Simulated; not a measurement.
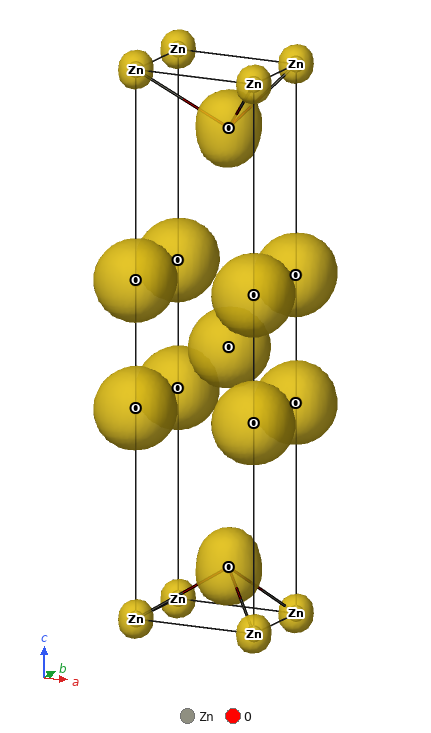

*ZnO₅. Isosurface of the spin density at +0.2 e/Å³ (yellow), seen slightly off an axis. Sticks mark near contacts.*

Space group P-6m2; a structure generated by program, which may or may not match a known phase; spin-polarised.

The calculation used DFT PBE, scalar-relativistic, plane waves, PAW.

Core electrons are frozen (PAW), and the valence fields are smoothed inside the atomic spheres.

Which atoms carry the moments, and with what signs?

The largest spin moments sit on O: +1.9 μB (×3) and +0.9 μB (×2) in one cell of 6 atoms, with smaller moments on other sites: Zn (up to +0.10 μB): parallel main moments (a ferromagnetic arrangement) in this solution. The cell of the calculation (6 atoms) carries 8.0 μB of net spin moment.

Cost: the run behind this (6 atoms in its input, 3 SCF iterations) needed 3.9 min of wall time on one thread of Arm Neoverse N1, with a peak memory of 0.59 GiB. The host was shared with other jobs. The program was a development build.
